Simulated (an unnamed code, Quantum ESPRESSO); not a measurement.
# Evanescent states of BeS, zinc blende type, lattice constant set to 5.065 Å, part 2 of 4

How good a tunnel barrier is BeS, zinc blende type, lattice constant set to 5.065 Å?

Quantum ESPRESSO 7.5; plane-wave DFT, PBE, SG15 norm-conserving pseudopotentials; cross-check by the unnamed code with PAW datasets.

So far. Step 2 (Self-consistent run): The run needed 9 iterations to bring the estimated error under 1e-09 Ry.

The structure was built from a prototype and need not be the compound's stable phase.

### Step 3. Complex bands with pwcond.x

Level of this step: complex band structure by pwcond; plane-wave DFT, PBE, SG15 norm-conserving pseudopotentials (Quantum ESPRESSO).

ikind = 0 solves one period of the crystal for all kz, real and complex, at each energy and k across. ewind and epsproj trim the two-dimensional plane-wave basis; nz1 sets the subslabs.

File cbs.in:

```
&inputcond
  outdir = './out'
  prefixl = 'scf'
  band_file = 'cbs'
  ikind = 0
  ewind = 4.0
  epsproj = 1e-05
  nz1 = 7
  energy0 = 4.48
  denergy = -0.16
/
4
  0.00000000 0.00000000 1.00000000
  0.50000000 0.00000000 1.00000000
  0.50000000 0.50000000 1.00000000
  0.25000000 0.00000000 1.00000000
41
```

Run with:

```sh
> OMP_NUM_THREADS=1 mpirun -n 2 pwcond.x -in cbs.in > cbs.out
```

The program printed:

```text
[banner, memory and clock lines left out]
Program PWCOND v.7.5 starts

          URL

     ./out/scf.save/

     IMPORTANT: XC functional enforced from input :
     Exchange-correlation= PBE
                           (   1   4   3   4   0   0   0)
     Any further DFT definition will be discarded
     Please, verify this is what you really want

     Reading collected, re-writing distributed wavefunctions

===== INPUT FILE containing the left lead =====

     GEOMETRY:

     lattice parameter (alat)  =       6.7680  a.u.
     the volume                =     438.4347 (a.u.)^3
     the cross section         =      45.8065 (a.u.)^2
     l of the unit cell        =       1.4142 (alat)
     number of atoms/cell      =            4
     number of atomic types    =            2

     crystal axes: (cart. coord. in units of alat)
               a(1) = (  1.0000  0.0000  0.0000 )
               a(2) = (  0.0000  1.0000  0.0000 )
               a(3) = (  0.0000  0.0000  1.4142 )

   Cartesian axes

     site n.     atom                  positions (alat units)
          1        Be     tau(  1)=(  0.0000  0.0000  1.4142  )
          2        S      tau(  2)=(  0.5000  0.0000  0.3536  )
          3        Be     tau(  3)=(  0.5000  0.5000  0.7071  )
          4        S      tau(  4)=(  0.0000  0.5000  1.0607  )

     nr1s                      =           36
     nr2s                      =           36
     nr3s                      =           48
     nr1sx                     =           36
     nr2sx                     =           36
     nr3sx                     =           48
     nr1                       =           36
     nr2                       =           36
     nr3                       =           48
     nr1x                      =           36
     nr2x                      =           36
     nr3x                      =           48

 _______________________________
  Radii of nonlocal spheres:

     type       ibeta     ang. mom.          radius (alat units)
       Be         1         0                    0.3014
       Be         2         0                    0.3251
       Be         3         1                    0.2674
       Be         4         1                    0.2807
       S          1         0                    0.2955
       S          2         0                    0.3044
       S          3         1                    0.2202
       S          4         1                    0.2187
----- General information -----

----- Complex band structure calculation -----

     nrx                       =           36
     nry                       =           36
     nz1                       =            7

     energy0               =         4.5E+00
     denergy               =        -1.6E-01
     nenergy               =         41
     ecut2d                =         6.0E+01
     ewind                 =         4.0E+00
     epsproj               =         1.0E-05

     number of k_|| points=    4
                       cryst. coord.
        k(    1) = (   0.0000000   0.0000000), wk =   0.2500000
        k(    2) = (   0.5000000   0.0000000), wk =   0.2500000
        k(    3) = (   0.5000000   0.5000000), wk =   0.2500000
        k(    4) = (   0.2500000   0.0000000), wk =   0.2500000
----- Information about left lead -----

     nocros                   =            8
     noins                    =           24
     norb                     =           40
     norbf                    =           40
     nrz                      =           48

      iorb      type   ibeta   ang. mom.   m       position (alat)
        1        1       1        0        1   taunew(   1)=(  0.0000  0.0000  0.0000)
        2        1       2        0        1   taunew(   2)=(  0.0000  0.0000  0.0000)
        3        1       3        1        1   taunew(   3)=(  0.0000  0.0000  0.0000)
        4        1       3        1        2   taunew(   4)=(  0.0000  0.0000  0.0000)
        5        1       3        1        3   taunew(   5)=(  0.0000  0.0000  0.0000)
        6        1       4        1        1   taunew(   6)=(  0.0000  0.0000  0.0000)
        7        1       4        1        2   taunew(   7)=(  0.0000  0.0000  0.0000)
        8        1       4        1        3   taunew(   8)=(  0.0000  0.0000  0.0000)
        9        2       1        0        1   taunew(   9)=(  0.5000  0.0000  0.3536)
       10        2       2        0        1   taunew(  10)=(  0.5000  0.0000  0.3536)
       11        2       3        1        1   taunew(  11)=(  0.5000  0.0000  0.3536)
       12        2       3        1        2   taunew(  12)=(  0.5000  0.0000  0.3536)
       13        2       3        1        3   taunew(  13)=(  0.5000  0.0000  0.3536)
       14        2       4        1        1   taunew(  14)=(  0.5000  0.0000  0.3536)
       15        2       4        1        2   taunew(  15)=(  0.5000  0.0000  0.3536)
       16        2       4        1        3   taunew(  16)=(  0.5000  0.0000  0.3536)
       17        1       1        0        1   taunew(  17)=(  0.5000  0.5000  0.7071)
       18        1       2        0        1   taunew(  18)=(  0.5000  0.5000  0.7071)
       19        1       3        1        1   taunew(  19)=(  0.5000  0.5000  0.7071)
       20        1       3        1        2   taunew(  20)=(  0.5000  0.5000  0.7071)
       21        1       3        1        3   taunew(  21)=(  0.5000  0.5000  0.7071)
       22        1       4        1        1   taunew(  22)=(  0.5000  0.5000  0.7071)
       23        1       4        1        2   taunew(  23)=(  0.5000  0.5000  0.7071)
       24        1       4        1        3   taunew(  24)=(  0.5000  0.5000  0.7071)
       25        2       1        0        1   taunew(  25)=(  0.0000  0.5000  1.0607)
       26        2       2        0        1   taunew(  26)=(  0.0000  0.5000  1.0607)
       27        2       3        1        1   taunew(  27)=(  0.0000  0.5000  1.0607)
       28        2       3        1        2   taunew(  28)=(  0.0000  0.5000  1.0607)
       29        2       3        1        3   taunew(  29)=(  0.0000  0.5000  1.0607)
       30        2       4        1        1   taunew(  30)=(  0.0000  0.5000  1.0607)
       31        2       4        1        2   taunew(  31)=(  0.0000  0.5000  1.0607)
       32        2       4        1        3   taunew(  32)=(  0.0000  0.5000  1.0607)
       33        1       1        0        1   taunew(  33)=(  0.0000  0.0000  1.4142)
       34        1       2        0        1   taunew(  34)=(  0.0000  0.0000  1.4142)
       35        1       3        1        1   taunew(  35)=(  0.0000  0.0000  1.4142)
       36        1       3        1        2   taunew(  36)=(  0.0000  0.0000  1.4142)
       37        1       3        1        3   taunew(  37)=(  0.0000  0.0000  1.4142)
       38        1       4        1        1   taunew(  38)=(  0.0000  0.0000  1.4142)
       39        1       4        1        2   taunew(  39)=(  0.0000  0.0000  1.4142)
       40        1       4        1        3   taunew(  40)=(  0.0000  0.0000  1.4142)
    k slab    z(k)  z(k+1)     crossing(iorb=1,norb)
    1   0.0000 0.0295 0.0295   1111111100000000000000000000000000000000
    2   0.0295 0.0589 0.0295   1111111111000000000000000000000000000000
    3   0.0589 0.0884 0.0295   1111111111000000000000000000000000000000
    4   0.0884 0.1179 0.0295   1111111111000000000000000000000000000000
    5   0.1179 0.1473 0.0295   1111111111111111000000000000000000000000
    6   0.1473 0.1768 0.0295   1111111111111111000000000000000000000000
    7   0.1768 0.2062 0.0295   1111111111111111000000000000000000000000
    8   0.2062 0.2357 0.0295   1111111111111111000000000000000000000000
    9   0.2357 0.2652 0.0295   1111111111111111000000000000000000000000
   10   0.2652 0.2946 0.0295   1111111111111111000000000000000000000000
   11   0.2946 0.3241 0.0295   1100000011111111000000000000000000000000
   12   0.3241 0.3536 0.0295   0100000011111111000000000000000000000000
   13   0.3536 0.3830 0.0295   0000000011111111010000000000000000000000
   14   0.3830 0.4125 0.0295   0000000011111111110000000000000000000000
   15   0.4125 0.4419 0.0295   0000000011111111111111110000000000000000
   16   0.4419 0.4714 0.0295   0000000011111111111111110000000000000000
   17   0.4714 0.5009 0.0295   0000000011111111111111110000000000000000
   18   0.5009 0.5303 0.0295   0000000011111111111111110000000000000000
   19   0.5303 0.5598 0.0295   0000000011111111111111110000000000000000
   20   0.5598 0.5893 0.0295   0000000011111111111111110000000000000000
   21   0.5893 0.6187 0.0295   0000000011000000111111110000000000000000
   22   0.6187 0.6482 0.0295   0000000011000000111111110000000000000000
   23   0.6482 0.6776 0.0295   0000000011000000111111110000000000000000
   24   0.6776 0.7071 0.0295   0000000000000000111111110000000000000000
   25   0.7071 0.7366 0.0295   0000000000000000111111110000000000000000
   26   0.7366 0.7660 0.0295   0000000000000000111111111100000000000000
   27   0.7660 0.7955 0.0295   0000000000000000111111111100000000000000
   28   0.7955 0.8250 0.0295   0000000000000000111111111100000000000000
   29   0.8250 0.8544 0.0295   0000000000000000111111111111111100000000
   30   0.8544 0.8839 0.0295   0000000000000000111111111111111100000000
   31   0.8839 0.9133 0.0295   0000000000000000111111111111111100000000
   32   0.9133 0.9428 0.0295   0000000000000000111111111111111100000000
   33   0.9428 0.9723 0.0295   0000000000000000111111111111111100000000
   34   0.9723 1.0017 0.0295   0000000000000000111111111111111100000000
   35   1.0017 1.0312 0.0295   0000000000000000110000001111111100000000
   36   1.0312 1.0607 0.0295   0000000000000000010000001111111100000000
   37   1.0607 1.0901 0.0295   0000000000000000000000001111111101000000
   38   1.0901 1.1196 0.0295   0000000000000000000000001111111111000000
   39   1.1196 1.1490 0.0295   0000000000000000000000001111111111111111
   40   1.1490 1.1785 0.0295   0000000000000000000000001111111111111111
   41   1.1785 1.2080 0.0295   0000000000000000000000001111111111111111
   42   1.2080 1.2374 0.0295   0000000000000000000000001111111111111111
   43   1.2374 1.2669 0.0295   0000000000000000000000001111111111111111
   44   1.2669 1.2964 0.0295   0000000000000000000000001111111111111111
   45   1.2964 1.3258 0.0295   0000000000000000000000001100000011111111
   46   1.3258 1.3553 0.0295   0000000000000000000000001100000011111111
   47   1.3553 1.3848 0.0295   0000000000000000000000001100000011111111
   48   1.3848 1.4142 0.0295   0000000000000000000000000000000011111111
 ngper, shell number =          221          32
 ngper, n2d =          221         221
---  E-Ef =    4.4800000  k =    0.0000000   0.0000000
---  ie =          1  ik =          1
 Nchannels of the left tip =            1
 Right moving states:
   k1(2pi/a)   k2(2pi/a)   E-Ef (eV)
   0.4812508  -0.0000000   4.4800000
 Left moving states:
   k1(2pi/a)   k2(2pi/a)   E-Ef (eV)
  -0.4812509   0.0000000   4.4800000

---  E-Ef =    4.3200000  k =    0.0000000   0.0000000
---  ie =          2  ik =          1
 Nchannels of the left tip =            1
 Right moving states:
   k1(2pi/a)   k2(2pi/a)   E-Ef (eV)
   0.4313961  -0.0000000   4.3200000
 Left moving states:
   k1(2pi/a)   k2(2pi/a)   E-Ef (eV)
  -0.4313961   0.0000000   4.3200000
[... further energies and points left out ...]
---  E-Ef =   -1.7600000  k =    0.2500000   0.0000000
---  ie =         40  ik =          4
 Nchannels of the left tip =            2
 Right moving states:
   k1(2pi/a)   k2(2pi/a)   E-Ef (eV)
   0.1611509  -0.0000000  -1.7600000
   0.3797029  -0.0000000  -1.7600000
 Left moving states:
   k1(2pi/a)   k2(2pi/a)   E-Ef (eV)
  -0.1611509  -0.0000000  -1.7600000
  -0.3797030  -0.0000000  -1.7600000

---  E-Ef =   -1.9200000  k =    0.2500000   0.0000000
---  ie =         41  ik =          4
 Nchannels of the left tip =            1
 Right moving states:
   k1(2pi/a)   k2(2pi/a)   E-Ef (eV)
   0.3512085  -0.0000000  -1.9200000
 Left moving states:
   k1(2pi/a)   k2(2pi/a)   E-Ef (eV)
  -0.3512085  -0.0000000  -1.9200000

Note: The following floating-point exceptions are signalling: IEEE_UNDERFLOW_FLAG
Note: The following floating-point exceptions are signalling: IEEE_UNDERFLOW_FLAG
```

This step gave:

* peak of the smallest κ at the zone centre: 0.304 Å⁻¹
* energy of the peak at the zone centre: 2.24 eV

K across = (0, 0) in the cell's reciprocal vectors; values within 0.0025 1/Å of each other count once, columns are sorted by size at each energy, a dash where no further value was kept. Table of Im kz of the slowest decaying states by energy, zero at the highest filled level of the SCF mesh:

```
energy (eV)  decay 1 (Å⁻¹)  decay 2 (Å⁻¹)  decay 3 (Å⁻¹)
     -1.440          0.903           1.76           1.88
     -0.960          0.859           1.66           1.85
     -0.480          0.814           1.57           1.81
      0.000          0.016          0.766           1.49
      0.480          0.189          0.266          0.716
      0.960          0.248          0.347          0.661
      1.440          0.282          0.392            0.6
      1.920          0.299          0.417           0.53
      2.560          0.303           0.41          0.427
      3.040          0.274          0.293          0.421
      3.520           0.27          0.404          0.738
      4.000          0.231          0.375          0.586
```

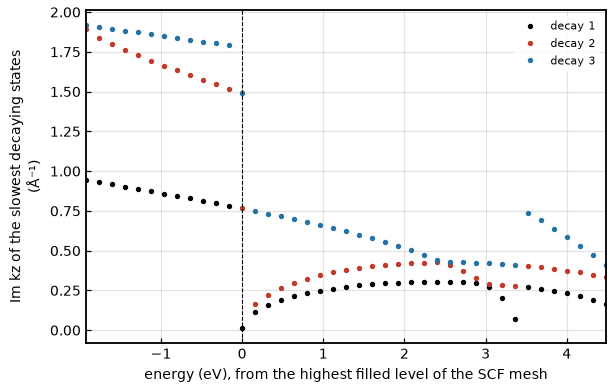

Im kz of the slowest decaying states against energy.

K across = (0, 0) in the cell's reciprocal vectors. The Re kz of states that move upwards by energy, zero at the highest filled level of the SCF mesh:

```
energy (eV)  channel 1 (Å⁻¹)  channel 2 (Å⁻¹)  channel 3 (Å⁻¹)
     -1.440           -0.415            0.581            0.581
     -0.960           -0.484           -0.484           -0.320
     -0.480           -0.312           -0.312           -0.213
      0.000                -                -                -
      0.480                -                -                -
      0.960                -                -                -
      1.440                -                -                -
      1.920                -                -                -
      2.560                -                -                -
      3.040                -                -                -
      3.520            0.182                -                -
      4.000            0.411                -                -
```

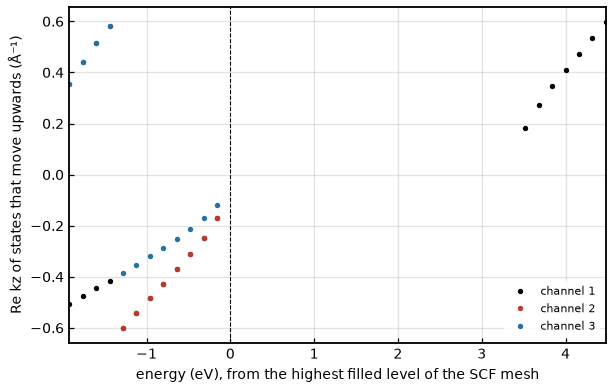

Re kz of states that move upwards, plotted against energy.

K across = (1/2, 0) in the cell's reciprocal vectors; values within 0.0025 1/Å of each other count once, columns are sorted by size at each energy, a dash where no further value was kept. The Im kz of the slowest decaying states by energy, zero at the highest filled level of the SCF mesh:

```
energy (eV)  decay 1 (Å⁻¹)  decay 2 (Å⁻¹)  decay 3 (Å⁻¹)
      -1.92          0.912           1.52           2.37
      -1.44          0.748           1.47           2.35
      -0.96          0.252           1.42           2.33
      -0.48          0.195          0.622           1.37
       0.00          0.275          0.731           1.32
       0.48          0.323          0.773           1.26
       0.96          0.354          0.788           1.21
       1.60          0.376          0.784           1.13
       2.08          0.381           0.77           1.06
       2.56          0.376          0.748              1
       3.04          0.361          0.719          0.932
       3.52          0.335          0.683          0.859
       4.00          0.294           0.64           0.78
       4.48          0.227          0.589          0.691
```

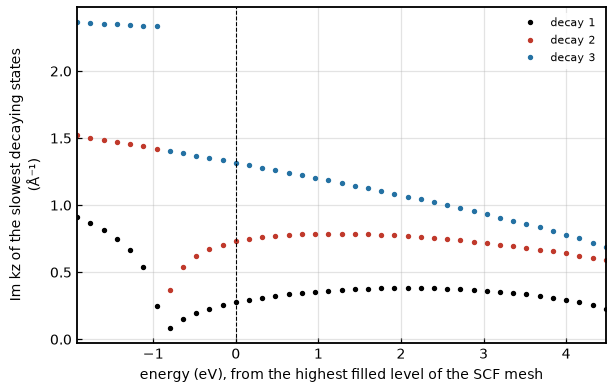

Im kz of the slowest decaying states, plotted against energy.

K across = (1/2, 1/2) in the cell's reciprocal vectors; values within 0.0025 1/Å of each other count once, columns are sorted by size at each energy, a dash where no further value was kept. Table of Im kz of the slowest decaying states by energy, zero at the highest filled level of the SCF mesh:

```
energy (eV)  decay 1 (Å⁻¹)  decay 2 (Å⁻¹)  decay 3 (Å⁻¹)
     -1.440          0.338          0.345           2.22
     -0.960           0.38          0.406           2.19
     -0.480          0.398          0.442           2.15
      0.000          0.402          0.464           2.12
      0.480          0.395          0.474           2.09
      0.960          0.378          0.475           2.06
      1.440          0.352          0.468           2.02
      1.920          0.316          0.454           1.99
      2.560          0.247          0.425           1.94
      3.040          0.164          0.393           1.90
      3.520          0.351           1.87           1.93
      4.000          0.297           1.83           1.89
```

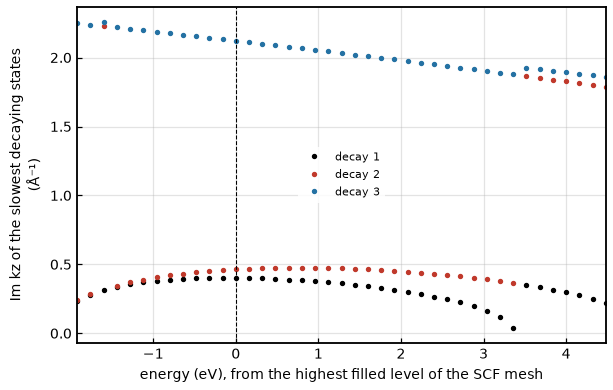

Im kz of the slowest decaying states against energy.

K across = (1/4, 0) in the cell's reciprocal vectors; values within 0.0025 1/Å of each other count once, columns are sorted by size at each energy, a dash where no further value was kept. Table of Im kz of the slowest decaying states by energy, zero at the highest filled level of the SCF mesh:

```
energy (eV)  decay 1 (Å⁻¹)  decay 2 (Å⁻¹)  decay 3 (Å⁻¹)
     -1.440          0.119           1.18           1.49
     -0.960           0.03           1.12           1.44
     -0.480          0.041           1.07           1.39
      0.000          0.226          0.232           1.01
      0.480          0.297          0.401          0.956
      0.960          0.339          0.492          0.897
      1.440          0.365          0.551          0.835
      1.920          0.377          0.592          0.769
      2.560          0.378          0.628          0.673
      3.040          0.366           0.59          0.645
      3.520          0.344          0.491          0.656
      4.000          0.307          0.358          0.662
```

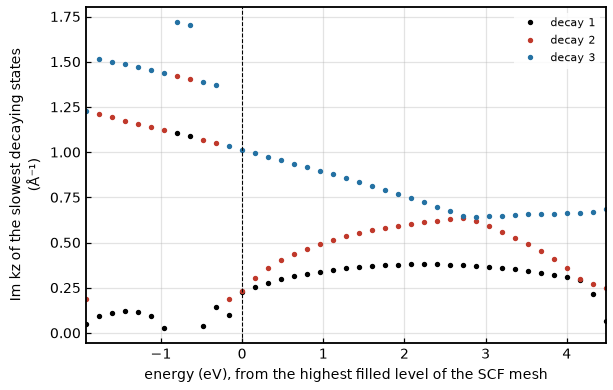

Im kz of the slowest decaying states against energy.

(Continued in part 3 of 4.)

[Logs are printed without paths, hosts, clocks, repeated set-up lines and the standing remarks that a program may print on its own settings, such as how far it seeks lower states.]

[Hosts, paths, dates, database ids (printed as entryN), source tags and the programs' standing remarks are cut or masked in the printed files.]

[Maps of the electrostatic potential energy from the unnamed code leave out the sawtooth potential of an applied field or a dipole correction, so their vacuum need not be flat; planar profiles and work functions include it.]
